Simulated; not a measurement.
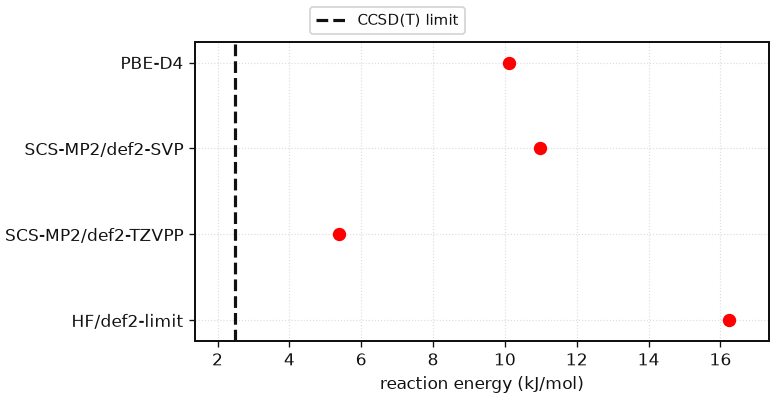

Electronic reaction energy of BH₂O₂F (OB(O)F) + GeH₄O ([OH][GeH3]) → BGeH₅O₃ (OB(O)[O][GeH3]) + HF (F) (SMILES in brackets) at several levels (functionals in def2-TZVPP unless a basis is named), isolated molecules at PBE0-D4 triple-zeta geometries, minima by their frequencies, no zero-point or thermal terms. The line is frozen-core CCSD(T) at the basis limit (MP2 extrapolated from triple and quadruple zeta, plus CCSD(T) less MP2 in a smaller set). The distance of SCS-MP2/def2-SVP and SCS-MP2/def2-TZVPP to the limit includes basis error.

Question: What do zero-point energy and temperature add?

Answer: Zero-point change −3.6 kJ/mol; at 298.15 K and 1 bar the CCSD(T) limit plus thermal terms gives an enthalpy of reaction of 1.9 and a free energy of 9.1 kJ/mol (harmonic PBE0-D4 modes, ideal gas).

Question: Which level comes closest to the line (CCSD(T) limit), and which misses most?

Answer: Closest SCS-MP2/def2-TZVPP (5.4 kJ/mol), against 2.5 kJ/mol; farthest HF/def2-limit (16.2 kJ/mol).

Note: no scalar relativity up to krypton; outer-core shells are correlated without core-valence functions, which makes the correlated values less sure; one conformer of each flexible molecule.
